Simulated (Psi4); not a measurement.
## Run report: SiF4, molecular dynamics (part 1 of 2)

System: SiF4, SMILES F[Si](F)(F)F.
Method: HF/def2-TZVP, RHF (Psi4 1.11).

The geometry comes from this level: PBE0-D4/def2-TZVP (4 decimals).

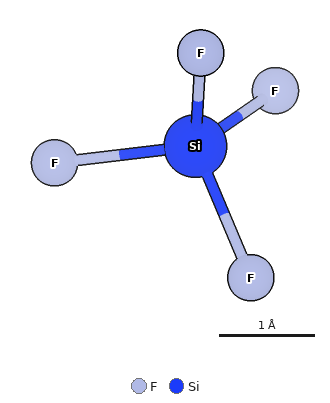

The input geometry (ball-and-stick view, seen at a tilt).

Input file (run_ase.py)
```python
import numpy as np
from ase.calculators.psi4 import Psi4
from ase.io import read
from ase import units
from ase.md.velocitydistribution import MaxwellBoltzmannDistribution, Stationary
from ase.md.verlet import VelocityVerlet

mol = read('f4si.sdf')
calc = Psi4(atoms=mol, method='scf', basis='def2-TZVP', memory='1600MB', num_threads=1, charge=0, multiplicity=1, label='f4si')
mol.calc = calc

MaxwellBoltzmannDistribution(mol, temperature_K=300.0, rng=np.random.default_rng(8))
Stationary(mol)
dyn = VelocityVerlet(mol, 0.5 * units.fs)
def show():
    ep, ek = mol.get_potential_energy(), mol.get_kinetic_energy()
    print(f'step {dyn.nsteps:3d}  Epot {ep:14.6f}  Ekin {ek:9.6f}  Etot {ep + ek:14.6f} eV  T {mol.get_temperature():7.1f} K')
dyn.attach(show)
dyn.run(40)
```

File f4si.sdf
```

     RDKit          3D

  5  4  0  0  0  0  0  0  0  0999 V2000
    0.1432   -0.7919    1.3385 F   0  0  0  0  0  0  0  0  0  0  0  0
    0.0000    0.0000    0.0000 Si  0  0  0  0  0  4  0  0  0  0  0  0
   -1.0471    1.1444    0.1817 F   0  0  0  0  0  0  0  0  0  0  0  0
   -0.4772   -0.9678   -1.1290 F   0  0  0  0  0  0  0  0  0  0  0  0
    1.3811    0.6153   -0.3912 F   0  0  0  0  0  0  0  0  0  0  0  0
  2  1  1  0
  3  2  1  0
  4  2  1  0
  5  2  1  0
M  END
$$$$
```

Machine: 1 thread of Intel Xeon (Granite Rapids), 12 GiB of memory available, shared host.

Command:
```bash
python run_ase.py
```

Output
```
gradient() will perform analytic gradient computation.

   => Loading Basis Set <=

    Name: DEF2-TZVP
    Role: ORBITAL
    Keyword: BASIS

         ---------------------------------------------------------
                                   SCF
                              RHF Reference
                        1 Threads,   1525 MiB Core
         ---------------------------------------------------------

  ==> Geometry <==

    Molecular point group: c1
    Full point group: C1

    Geometry (in Angstrom), charge = 0, multiplicity = 1:

       Center              X                  Y                   Z               Mass
    ------------   -----------------  -----------------  -----------------  -----------------
         F            0.042995482541    -0.879508482789     1.266453260975    18.998403162730
         SI           0.015805561542     0.032523718928     0.008153164789    27.976926534650
         F           -1.002332525658     1.097490080250     0.245027794080    18.998403162730
         F           -0.383560219053    -0.927177214945    -1.156569953225    18.998403162730
         F            1.319622093708     0.661301397782    -0.366917399959    18.998403162730

  Running in c1 symmetry.

  Rotational constants: A =      0.14870  B =      0.14578  C =      0.13520 [cm^-1]
  Rotational constants: A =   4457.87459  B =   4370.49914  C =   4053.30341 [MHz]
  Nuclear repulsion =  278.202089493301457

  Charge       = 0
  Multiplicity = 1
  Electrons    = 50
  Nalpha       = 25
  Nbeta        = 25

  ==> Algorithm <==

  SCF Algorithm Type is DF.
  DIIS enabled.
  MOM disabled.
  Fractional occupation disabled.
  Guess Type is SAD.
  Energy threshold   = 1.00e-08
  Density threshold  = 1.00e-08
  Integral threshold = 1.00e-12

  ==> Primary Basis <==

  Basis Set: DEF2-TZVP
    Blend: DEF2-TZVP
    Number of shells: 57
    Number of basis functions: 161
    Number of Cartesian functions: 186
    Spherical Harmonics?: true
    Max angular momentum: 3

   => Loading Basis Set <=

    Name: (DEF2-TZVP AUX)
    Role: JKFIT
    Keyword: DF_BASIS_SCF

  ==> Integral Setup <==

  DFHelper Memory: AOs need 0.088 GiB; user supplied 1.118 GiB.
  SCF_SUBTYPE=INCORE selected. In-core MEM_DF algorithm will be used.
  Using in-core AOs.

  ==> MemDFJK: Density-Fitted J/K Matrices <==

    J tasked:                   Yes
    K tasked:                   Yes
    wK tasked:                   No
    Memory [MiB]:              1144
    Algorithm:                 Core
    Schwarz Cutoff:           1E-12
    Mask sparsity (%):       3.6727
    Fitting Condition:        1E-10

   => Auxiliary Basis Set <=

  Basis Set: (DEF2-TZVP AUX)
    Blend: DEF2-UNIVERSAL-JKFIT
    Number of shells: 138
    Number of basis functions: 436
    Number of Cartesian functions: 527
    Spherical Harmonics?: true
    Max angular momentum: 4

  Minimum eigenvalue in the overlap matrix is 3.4456069272E-03.
  Reciprocal condition number of the overlap matrix is 7.1169500724E-04.
    Using symmetric orthogonalization.

  ==> Pre-Iterations <==

  SCF Guess: Superposition of Atomic Densities via on-the-fly atomic UHF (no occupation information).

   -------------------------
    Irrep   Nso     Nmo
   -------------------------
     A        161     161
   -------------------------
    Total     161     161
   -------------------------

  ==> Iterations <==

                           Total Energy        Delta E     RMS |[F,P]|

   @DF-RHF iter SAD:  -686.26398027175424   -6.86264e+02   0.00000e+00
   @DF-RHF iter   1:  -687.08376476520425   -8.19784e-01   3.50879e-03 ADIIS/DIIS
   @DF-RHF iter   2:  -687.14644843979397   -6.26837e-02   2.12509e-03 ADIIS/DIIS
   @DF-RHF iter   3:  -687.17514722972976   -2.86988e-02   1.25277e-04 ADIIS/DIIS
   @DF-RHF iter   4:  -687.17533328510353   -1.86055e-04   2.58439e-05 DIIS
   @DF-RHF iter   5:  -687.17534090159893   -7.61650e-06   7.26539e-06 DIIS
   @DF-RHF iter   6:  -687.17534148755010   -5.85951e-07   2.77954e-06 DIIS
   @DF-RHF iter   7:  -687.17534159826118   -1.10711e-07   5.20645e-07 DIIS
   @DF-RHF iter   8:  -687.17534160485172   -6.59054e-09   6.24253e-08 DIIS
   @DF-RHF iter   9:  -687.17534160494085   -8.91305e-11   1.14296e-08 DIIS
   @DF-RHF iter  10:  -687.17534160494381   -2.95586e-12   4.34702e-09 DIIS
  Energy and wave function converged.

  ==> Post-Iterations <==

    Orbital Energies [Eh]
    ---------------------

    Doubly Occupied:

       1A    -68.902871     2A    -26.347549     3A    -26.344720
       4A    -26.328733     5A    -26.322366     6A     -6.243511
       7A     -4.353927     8A     -4.352922     9A     -4.352310
      10A     -1.691146    11A     -1.658930    12A     -1.637445
      13A     -1.622427    14A     -0.865779    15A     -0.798145
      16A     -0.792132    17A     -0.783553    18A     -0.743404
      19A     -0.735466    20A     -0.721784    21A     -0.715550
      22A     -0.711512    23A     -0.682574    24A     -0.674880
      25A     -0.667983

    Virtual:

      26A      0.151833    27A      0.183524    28A      0.191053
      29A      0.194800    30A      0.369555    31A      0.379964
      32A      0.389114    33A      0.457255    34A      0.511864
      35A      0.533304    36A      0.537407    37A      0.558461
      38A      0.591140    39A      0.684862    40A      0.742177
      41A      0.743975    42A      0.747477    43A      0.761412
      44A      0.772786    45A      0.796422    46A      0.804029
      47A      0.813653    48A      0.931779    49A      0.933003
      50A      0.935516    51A      1.094960    52A      1.100086
      53A      1.119320    54A      1.129300    55A      1.224443
      56A      1.232648    57A      1.257691    58A      1.259808
      59A      1.280100    60A      1.351338    61A      1.395243
      62A      1.410946    63A      1.535216    64A      1.549194
      65A      1.561336    66A      1.632747    67A      1.809582
      68A      1.813297    69A      1.827724    70A      2.209991
      71A      2.214312    72A      2.238110    73A      2.243874
      74A      2.254695    75A      2.478448    76A      2.501661
      77A      2.515353    78A      2.775154    79A      2.783223
      80A      2.848990    81A      2.858531    82A      2.878741
      83A      2.886346    84A      2.890689    85A      2.916222
      86A      2.931871    87A      2.977411    88A      3.005876
      89A      3.010647    90A      3.686709    91A      3.712452
      92A      3.749152    93A      3.762561    94A      3.799727
      95A      3.816849    96A      3.828918    97A      3.846012
      98A      4.030726    99A      4.188421   100A      4.218774
     101A      4.227121   102A      4.396446   103A      4.561340
     104A      4.634539   105A      4.681933   106A      6.757876
     107A      6.843891   108A      6.884348   109A      7.282174
     110A      7.291031   111A      7.301660   112A      7.314183
     113A      7.314582   114A      7.324548   115A      7.324653
     116A      7.327440   117A      7.328575   118A      7.341901
     119A      7.344585   120A      7.350812   121A      7.354574
     122A      7.389138   123A      7.395753   124A      7.403566
     125A      7.408253   126A      7.412179   127A      7.427307
     128A      7.431035   129A      7.438695   130A      7.459461
     131A      7.481777   132A      7.500206   133A      7.501347
     134A      7.738203   135A      7.826816   136A      7.835231
     137A      8.826785   138A      8.834231   139A      8.838113
     140A      8.848112   141A      8.855713   142A      8.985823
     143A      8.998829   144A      9.004944   145A      9.186150
     146A      9.222346   147A      9.251357   148A      9.252427
     149A      9.268217   150A      9.270395   151A      9.293134
     152A      9.313638   153A      9.337470   154A      9.457922
     155A      9.493258   156A      9.498073   157A     12.357179
     158A     58.655232   159A     58.759392   160A     58.775935
     161A     58.804901

    Final Occupation by Irrep:
              A
    DOCC [    25 ]
    NA   [    25 ]
    NB   [    25 ]

  @DF-RHF Final Energy:  -687.17534160494381

   => Energetics <=

    Nuclear Repulsion Energy =            278.2020894933014574
    One-Electron Energy =               -1512.6516283352966639
    Two-Electron Energy =                 547.2741972370514532
    Total Energy =                       -687.1753416049438101

Computation Completed

Properties will be evaluated at   0.000000,   0.000000,   0.000000 [a0]

Properties computed using the SCF density matrix

 Multipole Moments:

 ------------------------------------------------------------------------------------
     Multipole            Electronic (a.u.)      Nuclear  (a.u.)        Total (a.u.)
 ------------------------------------------------------------------------------------

 L = 1.  Multiply by 2.5417464519 to convert [e a0] to [Debye]
 Dipole X            :          0.0712770            0.0223013            0.0935783
 Dipole Y            :          0.1869794            0.0458903            0.2328696
 Dipole Z            :          0.0333468            0.0115039            0.0448507
 Magnitude           :                                                    0.2549446

 ------------------------------------------------------------------------------------

	total time  =          1 seconds =       0.02 minutes

         ------------------------------------------------------------
                                   SCF GRAD
         ------------------------------------------------------------

  ==> Geometry <==

    Molecular point group: c1
    Full point group: C1

    Geometry (in Angstrom), charge = 0, multiplicity = 1:

       Center              X                  Y                   Z               Mass
    ------------   -----------------  -----------------  -----------------  -----------------
         F            0.042995482541    -0.879508482789     1.266453260975    18.998403162730
         SI           0.015805561542     0.032523718928     0.008153164789    27.976926534650
         F           -1.002332525658     1.097490080250     0.245027794080    18.998403162730
         F           -0.383560219053    -0.927177214945    -1.156569953225    18.998403162730
         F            1.319622093708     0.661301397782    -0.366917399959    18.998403162730

  Nuclear repulsion =  278.202089493301457

  ==> Basis Set <==

  Basis Set: DEF2-TZVP
    Blend: DEF2-TZVP
    Number of shells: 57
    Number of basis functions: 161
    Number of Cartesian functions: 186
    Spherical Harmonics?: true
    Max angular momentum: 3

  ==> DFJKGrad: Density-Fitted SCF Gradients <==

    Gradient:                    1
    J tasked:                  Yes
    K tasked:                  Yes
    wK tasked:                  No
    Integrals threads:           1
    Memory [MiB]:             1144
    Schwarz Cutoff:          1E-12
    Fitting Condition:       1E-10

   => Auxiliary Basis Set <=

  Basis Set: (DEF2-TZVP AUX)
    Blend: DEF2-UNIVERSAL-JKFIT
    Number of shells: 138
    Number of basis functions: 436
    Number of Cartesian functions: 527
    Spherical Harmonics?: true
    Max angular momentum: 4

  -Total Gradient:
     Atom            X                  Y                   Z
    ------   -----------------  -----------------  -----------------
       1       -0.008769189966    -0.009567423753     0.003714882645
       2        0.016182319164     0.074451617608     0.003626401799
       3        0.034223847542    -0.035629684114    -0.004887170609
       4        0.000242638282    -0.011746197794    -0.006235726952
       5       -0.041879615029    -0.017508311938     0.003781613120

	total time  =          1 seconds =       0.02 minutes
```

Standard output
```
step   0  Epot  -18699.123661  Ekin  0.268365  Etot  -18698.855296 eV  T   415.2 K
step   1  Epot  -18699.119849  Ekin  0.264561  Etot  -18698.855288 eV  T   409.3 K
step   2  Epot  -18699.113927  Ekin  0.258651  Etot  -18698.855276 eV  T   400.2 K
step   3  Epot  -18699.106087  Ekin  0.250827  Etot  -18698.855260 eV  T   388.1 K
step   4  Epot  -18699.096585  Ekin  0.241345  Etot  -18698.855240 eV  T   373.4 K
step   5  Epot  -18699.085734  Ekin  0.230516  Etot  -18698.855218 eV  T   356.7 K
step   6  Epot  -18699.073892  Ekin  0.218699  Etot  -18698.855193 eV  T   338.4 K
step   7  Epot  -18699.061459  Ekin  0.206293  Etot  -18698.855166 eV  T   319.2 K
step   8  Epot  -18699.048863  Ekin  0.193725  Etot  -18698.855139 eV  T   299.7 K
step   9  Epot  -18699.036546  Ekin  0.181435  Etot  -18698.855111 eV  T   280.7 K
step  10  Epot  -18699.024955  Ekin  0.169871  Etot  -18698.855084 eV  T   262.8 K
step  11  Epot  -18699.014523  Ekin  0.159464  Etot  -18698.855059 eV  T   246.7 K
step  12  Epot  -18699.005657  Ekin  0.150621  Etot  -18698.855036 eV  T   233.1 K
step  13  Epot  -18698.998724  Ekin  0.143708  Etot  -18698.855017 eV  T   222.4 K
step  14  Epot  -18698.994032  Ekin  0.139030  Etot  -18698.855002 eV  T   215.1 K
step  15  Epot  -18698.991814  Ekin  0.136822  Etot  -18698.854993 eV  T   211.7 K
step  16  Epot  -18698.992223  Ekin  0.137234  Etot  -18698.854989 eV  T   212.3 K
step  17  Epot  -18698.995310  Ekin  0.140318  Etot  -18698.854992 eV  T   217.1 K
step  18  Epot  -18699.001026  Ekin  0.146023  Etot  -18698.855002 eV  T   225.9 K
step  19  Epot  -18699.009211  Ekin  0.154192  Etot  -18698.855019 eV  T   238.6 K
step  20  Epot  -18699.019599  Ekin  0.164557  Etot  -18698.855042 eV  T   254.6 K
step  21  Epot  -18699.031819  Ekin  0.176748  Etot  -18698.855072 eV  T   273.5 K
step  22  Epot  -18699.045408  Ekin  0.190302  Etot  -18698.855106 eV  T   294.4 K
step  23  Epot  -18699.059820  Ekin  0.204675  Etot  -18698.855145 eV  T   316.7 K
step  24  Epot  -18699.074451  Ekin  0.219265  Etot  -18698.855186 eV  T   339.3 K
step  25  Epot  -18699.088657  Ekin  0.233430  Etot  -18698.855228 eV  T   361.2 K
step  26  Epot  -18699.101783  Ekin  0.246514  Etot  -18698.855269 eV  T   381.4 K
step  27  Epot  -18699.113186  Ekin  0.257878  Etot  -18698.855308 eV  T   399.0 K
step  28  Epot  -18699.122269  Ekin  0.266927  Etot  -18698.855342 eV  T   413.0 K
step  29  Epot  -18699.128508  Ekin  0.273137  Etot  -18698.855370 eV  T   422.6 K
step  30  Epot  -18699.131478  Ekin  0.276087  Etot  -18698.855391 eV  T   427.2 K
step  31  Epot  -18699.130881  Ekin  0.275479  Etot  -18698.855402 eV  T   426.2 K
step  32  Epot  -18699.126564  Ekin  0.271161  Etot  -18698.855403 eV  T   419.6 K
step  33  Epot  -18699.118538  Ekin  0.263144  Etot  -18698.855394 eV  T   407.2 K
step  34  Epot  -18699.106982  Ekin  0.251609  Etot  -18698.855373 eV  T   389.3 K
step  35  Epot  -18699.092249  Ekin  0.236907  Etot  -18698.855342 eV  T   366.6 K
step  36  Epot  -18699.074853  Ekin  0.219551  Etot  -18698.855302 eV  T   339.7 K
step  37  Epot  -18699.055458  Ekin  0.200203  Etot  -18698.855254 eV  T   309.8 K
step  38  Epot  -18699.034844  Ekin  0.179644  Etot  -18698.855201 eV  T   278.0 K
step  39  Epot  -18699.013883  Ekin  0.158739  Etot  -18698.855144 eV  T   245.6 K
step  40  Epot  -18698.993487  Ekin  0.138400  Etot  -18698.855087 eV  T   214.1 K
```

Trajectory as extended XYZ (Å, eV, eV/Å), 41 frames, from step=0 to step=40
```
5
Properties=species:S:1:pos:R:3:forces:R:3 step=0 energy=-18699.12381
F     0.1432   -0.7919    1.3385   -0.0954   0.5281  -0.8927
Si    0.0000    0.0000    0.0000    0.0002  -0.0001   0.0016
F    -1.0471    1.1444    0.1818    0.6974  -0.7621  -0.1210
F    -0.4772   -0.9678   -1.1290    0.3174   0.6437   0.7513
F     1.3811    0.6153   -0.3912   -0.9196  -0.4096   0.2608
5
Properties=species:S:1:pos:R:3:forces:R:3 step=1 energy=-18699.12000
F     0.1403   -0.7940    1.3364   -0.0733   0.4770  -0.8099
Si   -0.0002   -0.0032    0.0002    0.0639   0.3743   0.0019
F    -1.0485    1.1463    0.1840    0.8101  -0.9023  -0.1464
F    -0.4743   -0.9660   -1.1286    0.2645   0.5443   0.6406
F     1.3829    0.6184   -0.3919   -1.0650  -0.4933   0.3138
5
Properties=species:S:1:pos:R:3:forces:R:3 step=2 energy=-18699.11408
F     0.1374   -0.7961    1.3342   -0.0510   0.4226  -0.7213
Si   -0.0005   -0.0063    0.0003    0.1276   0.7442   0.0047
F    -1.0498    1.1481    0.1861    0.9143  -1.0337  -0.1705
F    -0.4714   -0.9642   -1.1281    0.2093   0.4401   0.5231
F     1.3846    0.6214   -0.3926   -1.2002  -0.5732   0.3639
5
Properties=species:S:1:pos:R:3:forces:R:3 step=3 energy=-18699.10624
F     0.1345   -0.7980    1.3319   -0.0285   0.3653  -0.6274
Si   -0.0007   -0.0094    0.0005    0.1909   1.1068   0.0100
F    -1.0511    1.1498    0.1883    1.0096  -1.1557  -0.1935
F    -0.4685   -0.9622   -1.1276    0.1525   0.3323   0.3999
F     1.3861    0.6243   -0.3933   -1.3244  -0.6486   0.4109
5
Properties=species:S:1:pos:R:3:forces:R:3 step=4 energy=-18699.09674
F     0.1315   -0.8000    1.3295   -0.0060   0.3057  -0.5291
Si   -0.0009   -0.0124    0.0007    0.2531   1.4596   0.0175
F    -1.0521    1.1513    0.1904    1.0958  -1.2676  -0.2150
F    -0.4655   -0.9603   -1.1270    0.0943   0.2217   0.2720
F     1.3875    0.6272   -0.3939   -1.4372  -0.7193   0.4546
5
Properties=species:S:1:pos:R:3:forces:R:3 step=5 energy=-18699.08589
F     0.1286   -0.8019    1.3270    0.0165   0.2445  -0.4274
Si   -0.0011   -0.0152    0.0008    0.3136   1.7998   0.0270
F    -1.0531    1.1527    0.1926    1.1727  -1.3691  -0.2350
F    -0.4626   -0.9583   -1.1263    0.0355   0.1095   0.1406
F     1.3887    0.6299   -0.3944   -1.5383  -0.7847   0.4949
```

Time and hardware: the Psi4 run behind this (5 atoms in its input) took 75 s of wall time on one thread of Intel Xeon 6975P-C (Granite Rapids). The machine was shared with other jobs.
